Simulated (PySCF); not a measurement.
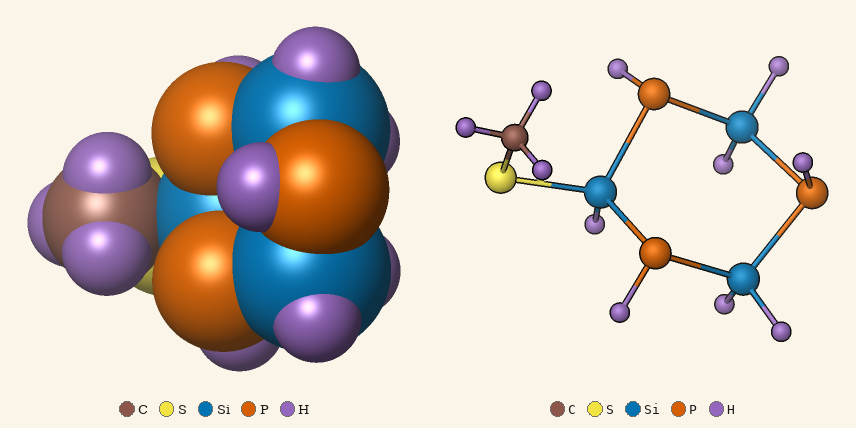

Both panels show the same species.

The computed structure is the end point of a PBE0-D3(BJ)/def2-SVP optimisation. No frequency run is at hand to confirm it as a minimum.

**Count the atoms of each element.**

CH11P3SSi3, 19 atoms: 1 carbon, 11 hydrogen, 3 phosphorus, 1 sulfur and 3 silicon.

**Count the bonded pairs by element.**

6 P–Si, 5 Si–H, 3 C–H, 3 P–H, 1 C–S, 1 S–Si.

**Give a SMILES string for it.**

CS[SiH]1P[SiH2]P[SiH2]P1

**Does it have rings?**

Independent rings (smallest set): 1 of 6 members.

The parts below concern this one geometry. Atoms keep their numbers from picture to picture.

Shape

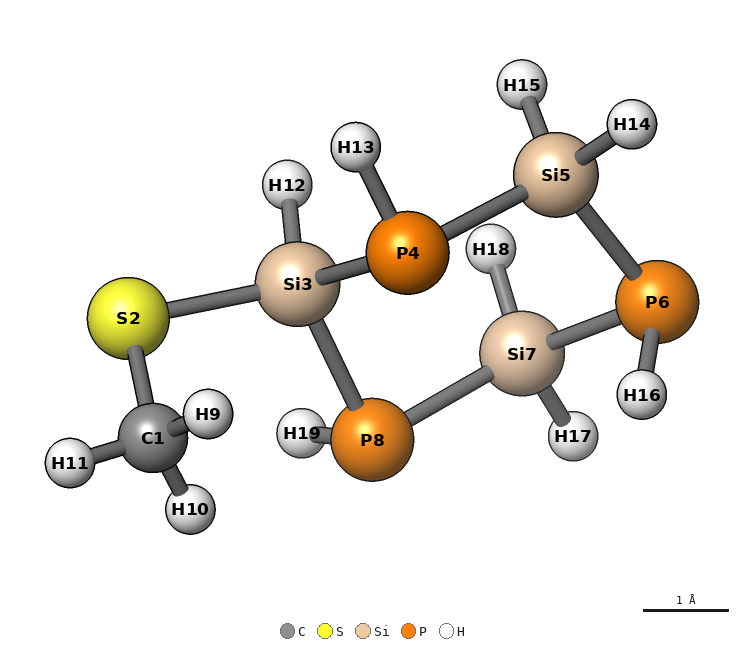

Atoms carry their numbers in the input. No frequency run is at hand to confirm it as a minimum.

Give these bond angles: S2–C1–H11, Si3–P4–H13, P4–Si3–P8, P4–Si5–H14, P4–Si5–H15, Si5–P4–H13, P6–Si5–H14, P6–Si7–P8, P6–Si7–H17, P8–Si3–H12, P8–Si7–H17, P8–Si7–H18.

```csv
angle,degrees
S2–C1–H11,106.5
Si3–P4–H13,94.3
P4–Si3–P8,104.6
P4–Si5–H14,107.2
P4–Si5–H15,113.4
Si5–P4–H13,94.9
P6–Si5–H14,108.0
P6–Si7–P8,113.2
P6–Si7–H17,107.9
P8–Si3–H12,114.1
P8–Si7–H17,107.2
P8–Si7–H18,113.4
```

NMR shielding

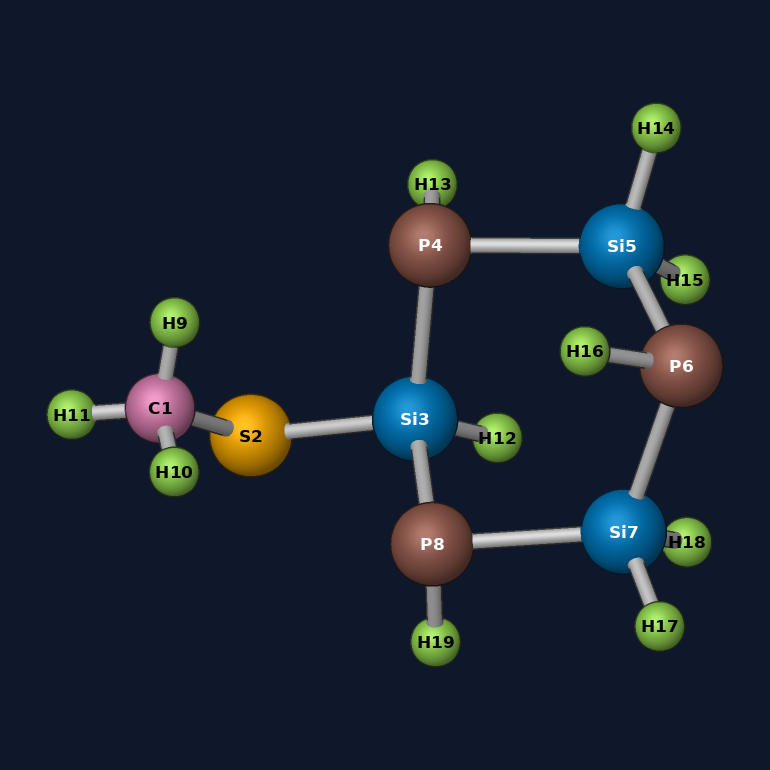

No frequency run is at hand to confirm it as a minimum. Level of theory: GIAO PBE0/pcSseg-1 NMR shielding, non-relativistic, IEF-PCM cyclohexane (PySCF 2.14.0). Principal shieldings σ11 ≤ σ22 ≤ σ33, span Ω = σ33 − σ11, skew κ = 3(σiso − σ22)/Ω.

Give the shielding tensors of the S atoms.

```csv
atom,σ11,σ22,σ33,σiso,Ω,κ
S2,602.0,614.5,740.3,652.3,138.3,0.82
```

Shieldings and span in ppm.

Dipole moment

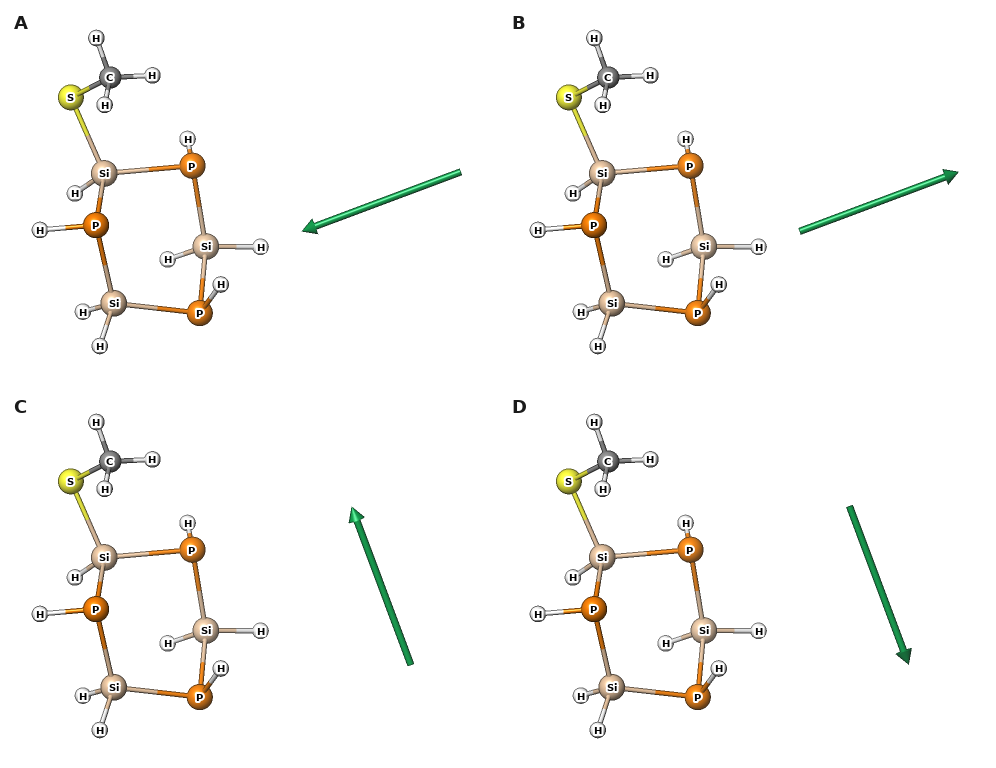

The same molecule four times, each with an arrow. No frequency run is at hand to confirm it as a minimum. Properties computed with PBE0/pcSseg-1 in tetrahydrofuran (IEF-PCM) (PySCF 2.14.0).

**Which arrow points along the dipole moment, from the negative to the positive end?**

C. The dipole moment is 0.36 D.

Quadrupole coupling

No frequency run is at hand to confirm it as a minimum. Electric field gradients from the ground-state density, PBE0/pcSseg-1 in cyclohexane (IEF-PCM) (PySCF 2.14.0), non-relativistic apart from any core potentials.

Give the largest field-gradient component, the quadrupole coupling constant and the asymmetry for 33S at S2 (Q = −67.81 mb).

```csv
atom,V_zz (a.u.),e²qQ/h (MHz),η
S2,−2.233,35.6,0.79
```

Wall times with 19 atoms in the input: PBE0/pcSseg-1 NMR shielding (2 runs), 2.2 to 2.4 min each; PBE0-D3(BJ)/def2-SVP geometry optimisation, 6 min. They ran on one thread (processor not recorded). The times give a sense of scale, and aren't a controlled comparison.
